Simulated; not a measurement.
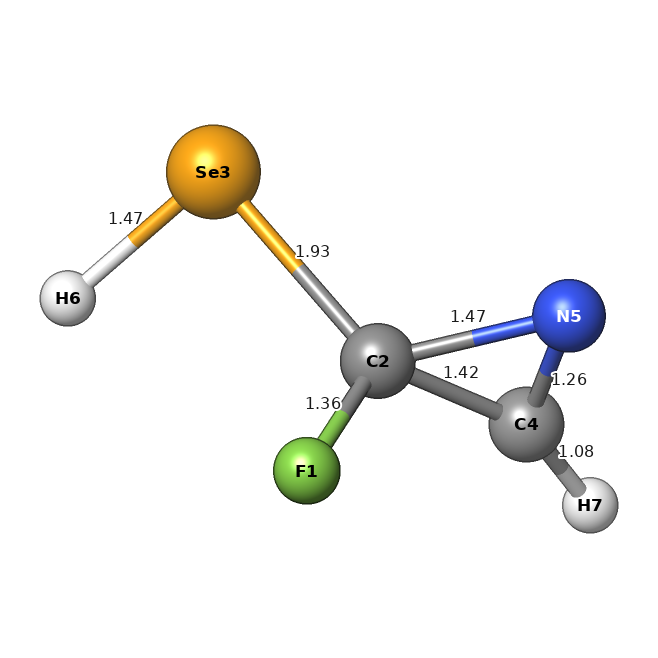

Bond lengths are marked in Å; every bond is drawn as one stick. Computed geometry: PBE0-D4/def2-TZVP optimisation. No frequency run is at hand to confirm it as a minimum.

Assign a bond order to each marked bond.

F1–C2 single; C2–Se3 single; C2–C4 single; C2–N5 single; Se3–H6 single; C4–N5 double; C4–H7 single.

Write the SMILES.

F[C@]1([SeH])C=N1

A run of the PBE0-D4/def2-TZVP relaxation behind this (7 atoms in its input) needed 24 s of wall time on 4 threads of Arm Neoverse V1. The host was shared, so the time is rough. The program was a development build.
